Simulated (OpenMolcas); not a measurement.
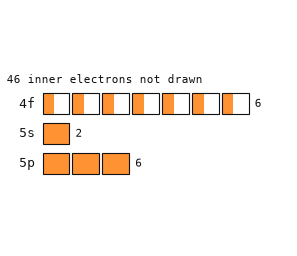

Figure 1. The outer shells of the leading configuration of the lowest level: a box for each of the 2l + 1 orbitals, shaded by the share of the shell that is filled, with the electron count at the right.

# Multiconfigurational calculation for Eu³⁺ complex (part 1 of 2)

System: Eu³⁺ with 6 ligands (F; octahedron, 2.082 Å), embedded in Cs2NaYF6 by model potentials and point charges, whose field is part of the energies.
Method: state-averaged CASSCF, active space 6 electrons in the shell 4f, basis ANO-RCC-VDZP on the metal and ANO-RCC-VDZP on the ligands, DKH2 scalar Hamiltonian, spin-orbit coupling by RASSI with atomic mean-field integrals (OpenMolcas).

**Input**
```
&GATEWAY
Basis set
Eu.ANO-RCC-VDZP.
Eu1 0.0 0.0 0.0 Angstrom
End of basis
Basis set
F.ANO-RCC-VDZP.
L1 2.082000 0.000000 0.000000 Angstrom
L2 0.000000 2.082000 0.000000 Angstrom
L3 0.000000 0.000000 2.082000 Angstrom
End of basis
Basis set
Na.EMB-AIMP.Ruiperez.7s4p.1s1p.ECP.Cs2NaYF6.
PseudoCharge
* 3 symmetry-unique lattice sites within 7.6 angstrom
End of basis
Basis set
Cs.EMB-AIMP.Ruiperez.0s.0s.ECP.Cs2NaYF6.
PseudoCharge
* 16 symmetry-unique lattice sites within 7.6 angstrom
End of basis
Basis set
F.EMB-AIMP.Ruiperez.0s.0s.ECP.Cs2NaYF6.
PseudoCharge
* 27 symmetry-unique lattice sites within 7.6 angstrom
End of basis
Basis set
Y.EMB-AIMP.Ruiperez.0s.0s.ECP.Cs2NaYF6.
PseudoCharge
* 6 symmetry-unique lattice sites within 7.6 angstrom
End of basis
Symmetry
XYZ
AngMom=0.0 0.0 0.0
AMFI
RICD
XField
1537 Angstrom 0
* Evjen-weighted lattice charges
&SEWARD
&RASSCF
FileOrb=start.orb
Symmetry=1
Spin=7
nActEl=6 0 0
Inactive=30 27
Ras2=0 7
CIRoot=7 7 1
SDav=7
CIMx=300
Iter=150 100
PrWF=0.3
OrbListing=Nothing
MaxOrb=0
LevShft=1.0
>>> COPY $Project.JobIph JOB001
&RASSCF
FileOrb=start.orb
Symmetry=1
Spin=5
nActEl=6 0 0
Inactive=30 27
Ras2=0 7
CIRoot=140 140 1
SDav=140
CIMx=300
Iter=150 100
PrWF=0.3
OrbListing=Nothing
MaxOrb=0
CIOnly
LevShft=1.0
>>> COPY $Project.JobIph JOB002
&RASSCF
FileOrb=start.orb
Symmetry=1
Spin=3
nActEl=6 0 0
Inactive=30 27
Ras2=0 7
CIRoot=162 162 1
SDav=588
CIMx=300
Iter=150 100
PrWF=0.3
OrbListing=Nothing
MaxOrb=0
CIOnly
LevShft=1.0
>>> COPY $Project.JobIph JOB003
&RASSI
NrOfJobIphs=3 7 77 3
1 2 3 4 5 6 7
1 2 3 4 5 6 7 8 9 10 11 12 13 14 15 16 17 18 19 20 21 22 23 24 25 26 27
28 29 30 31 32 33 34 35 36 37 38 39 40 41 42 43 44 45 46 47 48 49 50 51
52 53 54 55 56 57 58 59 60 61 62 63 64 65 66 67 68 69 70 71 72 73 74 75
76 77
1 2 3
IphNames
JOB001
JOB002
JOB003
EJob
SpinOrbit
DIPRint=1.0
SOCoupling=1000.0
Subsets=2
Property=9
'ANGMOM' 1 'ANGMOM' 2 'ANGMOM' 3 'MLTPL  1' 1 'MLTPL  1' 2 'MLTPL  1' 3
'AMFI' 1 'AMFI' 2 'AMFI' 3
SOProperty=3
'ANGMOM' 1 'ANGMOM' 2 'ANGMOM' 3
```

The file start.orb holds starting orbitals from an earlier step. A driver script formed the levels outside the program, from RASSI's spin-orbit matrix and the active-space energies, averaged over the components of each term or state.

Launched with:
```bash
OMP_NUM_THREADS=1 MOLCAS_MEM=2457 MOLCAS_PROJECT=a pymolcas a.inp > a.log  # once for each step of the input, in one work folder
```

**Log (extracts)**
```
--- SEWARD ---
Basis set label: EU.ANO-RCC...7S6P4D2F1G.

      Electronic valence basis set:
      ------------------
      Associated Effective Charge  63.000000 au
      Associated Actual Charge     63.000000 au
      Nuclear Model: Point charge

      Shell  nPrim  nBasis  Cartesian Spherical Contaminant
         s      25       7        X
         p      22       6        X
         d      15       4                 X
         f      11       2                 X
         g       4       1                 X
                  Relativistic Douglas-Kroll-Hess integrals:
                    - DKH order of Hamiltonian: 2
                    - DKH order of Properties : 0
                  Atomic mean-field integrals
--- RASSCF ---
Wave function specifications:
      -----------------------------

      Number of closed shell electrons         114
      Number of electrons in active shells       6
      Max number of holes in RAS1 space          0
      Max nr of electrons in RAS3 space          0
      Number of inactive orbitals               57
      Number of active orbitals                  7
      Number of secondary orbitals             112
      Spin quantum number                      3.0
      State symmetry                             1
Orbital specifications:
      -----------------------

      Symmetry species                           1   2
                                                ag  au
      Frozen orbitals                            0   0
      Inactive orbitals                         30  27
      Active orbitals                            0   7
      RAS1 orbitals                              0   0
      RAS2 orbitals                              0   7
      RAS3 orbitals                              0   0
      Secondary orbitals                        60  52
      Deleted orbitals                           0   0
      Number of basis functions                 90  86
      Number of CSFs                             7
      Number of root(s) required                 7
      Iter CI   SX   CI       RASSCF       Energy    max ROT     max BLB   max BLB  Level Ln srch  Step   QN
          iter iter root      energy       change     param      element    value   shift minimum  type update
 Nr of preliminary CI iterations:   1
      Total energies have been shifted. Add               -11000.00 au
        1   1    9    0  -432.56367791    0.00E+00  -5.61E-02   19  54 1 -3.22E-01*  0.98   0.00    SX    NO
        2   1   11    0  -433.39676565   -8.33E-01* -4.75E-02   30  33 1  1.53E-01*  0.46   0.00    SX    NO
        3   1   10    0  -433.48549484   -8.87E-02* -1.77E-02   30  33 1  5.41E-02*  0.43   0.00    SX    NO
        4   1   10    0  -433.49600762   -1.05E-02* -7.71E-03   30  33 1  2.34E-02*  0.41   0.00    SX    NO
        5   1   10    0  -433.49757260   -1.56E-03* -5.37E-03   30  33 1  9.64E-03*  0.41   1.12    QN   YES
        6   1    8    0  -433.49791391   -3.41E-04*  3.52E-04   10  42 2 -1.71E-03*  0.40   0.95    QN   YES
        7   1    8    0  -433.49792528   -1.14E-05* -1.03E-04   17  52 1 -5.61E-04*  0.40   0.88    QN   YES
        8   1    7    0  -433.49792662   -1.34E-06*  3.90E-05   27  69 2 -1.03E-04*  0.40   1.17    QN   YES
        9   1    6    0  -433.49792672   -1.03E-07* -1.62E-05   19  31 1  3.15E-05   0.40   1.17    QN   YES
       10   1    5    0  -433.49792673   -1.29E-08* -6.94E-06   10  42 2  1.20E-05   0.40   1.27    QN   YES
       11   1    4    0  -433.49792674   -1.49E-09  -1.23E-06   12  44 2  3.43E-06   0.40   1.18    QN   YES
      Convergence after 11 iterations
       12   1    4    0  -433.49792674    1.09E-10  -1.23E-06   27  47 2  4.94E-07   0.40   1.18    QN   YES
      Natural orbitals and occupation numbers for root  1
      sym 2:   1.000000   1.000000   1.000000   0.000000   1.000000   1.000000   1.000000
      Natural orbitals and occupation numbers for root  2
      sym 2:   1.000000   1.000000   0.000000   1.000000   1.000000   1.000000   1.000000
      Natural orbitals and occupation numbers for root  3
      sym 2:   1.000000   1.000000   1.000000   0.000000   1.000000   1.000000   1.000000
::    RASSCF root number  1 Total energy: -11433.50104678
::    RASSCF root number  2 Total energy: -11433.50104678
::    RASSCF root number  3 Total energy: -11433.50104678
::    RASSCF root number  4 Total energy: -11433.49578932
::    RASSCF root number  5 Total energy: -11433.49578932
::    RASSCF root number  6 Total energy: -11433.49578932
::    RASSCF root number  7 Total energy: -11433.49497884
--- RASSCF ---
Wave function specifications:
      -----------------------------

      Number of closed shell electrons         114
      Number of electrons in active shells       6
      Max number of holes in RAS1 space          0
      Max nr of electrons in RAS3 space          0
      Number of inactive orbitals               57
      Number of active orbitals                  7
      Number of secondary orbitals             112
      Spin quantum number                      2.0
      State symmetry                             1
Orbital specifications:
      -----------------------

      Symmetry species                           1   2
                                                ag  au
      Frozen orbitals                            0   0
      Inactive orbitals                         30  27
      Active orbitals                            0   7
      RAS1 orbitals                              0   0
      RAS2 orbitals                              0   7
      RAS3 orbitals                              0   0
      Secondary orbitals                        60  52
      Deleted orbitals                           0   0
      Number of basis functions                 90  86
      Number of CSFs                           140
      Number of root(s) required               140
      Iter CI   SX   CI       RASSCF       Energy    max ROT     max BLB   max BLB  Level Ln srch  Step   QN
          iter iter root      energy       change     param      element    value   shift minimum  type update
 Nr of preliminary CI iterations:   1
        1   1    0    0-11433.27702022    0.00E+00   0.00E+00   29  36 2 -1.80E-02*  0.00   0.00    SX    NO
      Natural orbitals and occupation numbers for root  1
      sym 2:   0.948171   0.866194   0.733830   0.733827   0.888176   0.881634   0.948168
      Natural orbitals and occupation numbers for root  2
      sym 2:   0.945989   0.876949   0.725256   0.871629   0.887843   0.742152   0.950183
      Natural orbitals and occupation numbers for root  3
      sym 2:   0.945993   0.876942   0.742153   0.725254   0.950178   0.871637   0.887842
::    RASSCF root number  1 Total energy: -11433.38942724
::    RASSCF root number  2 Total energy: -11433.38942724
::    RASSCF root number  3 Total energy: -11433.38942724
::    RASSCF root number  4 Total energy: -11433.38815333
::    RASSCF root number  5 Total energy: -11433.38815333
::    RASSCF root number  6 Total energy: -11433.37618650
::    RASSCF root number  7 Total energy: -11433.37618650
::    RASSCF root number  8 Total energy: -11433.37618650
::    RASSCF root number  9 Total energy: -11433.37587718
::    RASSCF root number 10 Total energy: -11433.37587718
::    RASSCF root number 11 Total energy: -11433.37513880
::    RASSCF root number 12 Total energy: -11433.37513880
::    RASSCF root number 13 Total energy: -11433.37513880
::    RASSCF root number 14 Total energy: -11433.37302345
::    RASSCF root number 15 Total energy: -11433.37302345
::    RASSCF root number 16 Total energy: -11433.37302345
::    RASSCF root number 17 Total energy: -11433.36998487
::    RASSCF root number 18 Total energy: -11433.36998487
::    RASSCF root number 19 Total energy: -11433.36975568
::    RASSCF root number 20 Total energy: -11433.36975568
::    RASSCF root number 21 Total energy: -11433.36975568
::    RASSCF root number 22 Total energy: -11433.36934876
::    RASSCF root number 23 Total energy: -11433.36807085
::    RASSCF root number 24 Total energy: -11433.36793376
::    RASSCF root number 25 Total energy: -11433.36793376
::    RASSCF root number 26 Total energy: -11433.36793376
::    RASSCF root number 27 Total energy: -11433.36770209
::    RASSCF root number 28 Total energy: -11433.36770209
::    RASSCF root number 29 Total energy: -11433.36470423
::    RASSCF root number 30 Total energy: -11433.36470423
--- RASSCF ---
Wave function specifications:
      -----------------------------

      Number of closed shell electrons         114
      Number of electrons in active shells       6
      Max number of holes in RAS1 space          0
      Max nr of electrons in RAS3 space          0
      Number of inactive orbitals               57
      Number of active orbitals                  7
      Number of secondary orbitals             112
      Spin quantum number                      1.0
      State symmetry                             1
Orbital specifications:
      -----------------------

      Symmetry species                           1   2
                                                ag  au
      Frozen orbitals                            0   0
      Inactive orbitals                         30  27
      Active orbitals                            0   7
      RAS1 orbitals                              0   0
      RAS2 orbitals                              0   7
      RAS3 orbitals                              0   0
      Secondary orbitals                        60  52
      Deleted orbitals                           0   0
      Number of basis functions                 90  86
      Number of CSFs                           588
      Number of root(s) required               162
      Iter CI   SX   CI       RASSCF       Energy    max ROT     max BLB   max BLB  Level Ln srch  Step   QN
          iter iter root      energy       change     param      element    value   shift minimum  type update
 Nr of preliminary CI iterations:   1
        1   1    0    0-11433.26983474    0.00E+00   0.00E+00   29  36 2 -2.04E-02*  0.00   0.00    SX    NO
      Natural orbitals and occupation numbers for root  1
      sym 2:   1.040927   0.684883   0.717466   0.743639   1.049166   0.737595   1.026324
      Natural orbitals and occupation numbers for root  2
      sym 2:   1.049383   0.684197   0.746617   0.717698   1.025069   0.735031   1.042005
      Natural orbitals and occupation numbers for root  3
      sym 2:   1.045220   0.687795   0.740945   0.719039   1.029895   0.735947   1.041159
::    RASSCF root number  1 Total energy: -11433.29688728
::    RASSCF root number  2 Total energy: -11433.29688728
::    RASSCF root number  3 Total energy: -11433.29688728
::    RASSCF root number  4 Total energy: -11433.29318873
::    RASSCF root number  5 Total energy: -11433.29318873
::    RASSCF root number  6 Total energy: -11433.29318873
::    RASSCF root number  7 Total energy: -11433.29279567
::    RASSCF root number  8 Total energy: -11433.29279567
::    RASSCF root number  9 Total energy: -11433.29277336
::    RASSCF root number 10 Total energy: -11433.29266100
::    RASSCF root number 11 Total energy: -11433.29266100
::    RASSCF root number 12 Total energy: -11433.29266099
::    RASSCF root number 13 Total energy: -11433.29215007
::    RASSCF root number 14 Total energy: -11433.29215007
::    RASSCF root number 15 Total energy: -11433.29215007
::    RASSCF root number 16 Total energy: -11433.29183127
::    RASSCF root number 17 Total energy: -11433.29183127
::    RASSCF root number 18 Total energy: -11433.29183127
::    RASSCF root number 19 Total energy: -11433.29160260
::    RASSCF root number 20 Total energy: -11433.29160260
::    RASSCF root number 21 Total energy: -11433.29160260
::    RASSCF root number 22 Total energy: -11433.29075252
::    RASSCF root number 23 Total energy: -11433.29075252
::    RASSCF root number 24 Total energy: -11433.29027282
::    RASSCF root number 25 Total energy: -11433.29027282
::    RASSCF root number 26 Total energy: -11433.29027282
::    RASSCF root number 27 Total energy: -11433.28824174
::    RASSCF root number 28 Total energy: -11433.28790656
::    RASSCF root number 29 Total energy: -11433.28790656
::    RASSCF root number 30 Total energy: -11433.28790656
```

(Continued in part 2.) Outcome of the run: converged.

Cost: the OpenMolcas run behind this (15 atoms in its input) took 88 s on one thread of Arm Neoverse V2. The host was shared with other jobs.
